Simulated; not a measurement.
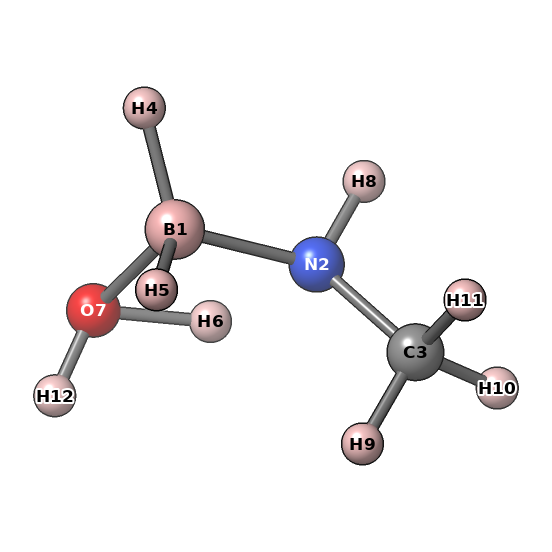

(Drawn from a calculation with the program.)

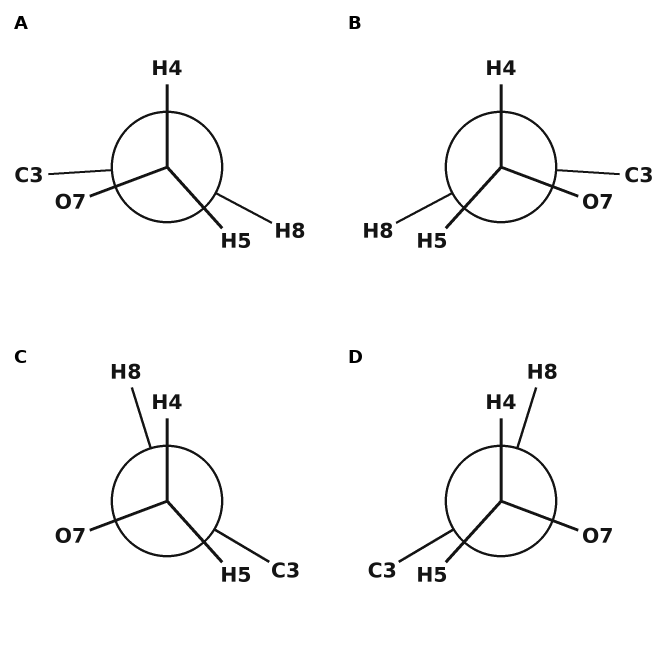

Distant atoms are faded towards the background colour. Bonds that would overlap in a projection are set slightly apart. Geometry: start.

Which Newman projection shows the view along B1–N2, with B1 in front?

Answer. C. The torsion angle O7–B1–N2–C3 is −116°, anticlinal.

Run time: the PBE0-D4/def2-SVP run behind this (12 atoms in its input) took 2 min of wall time on 4 threads of Intel Xeon at 2.5 GHz. The host was shared with other jobs. The program was a development build.
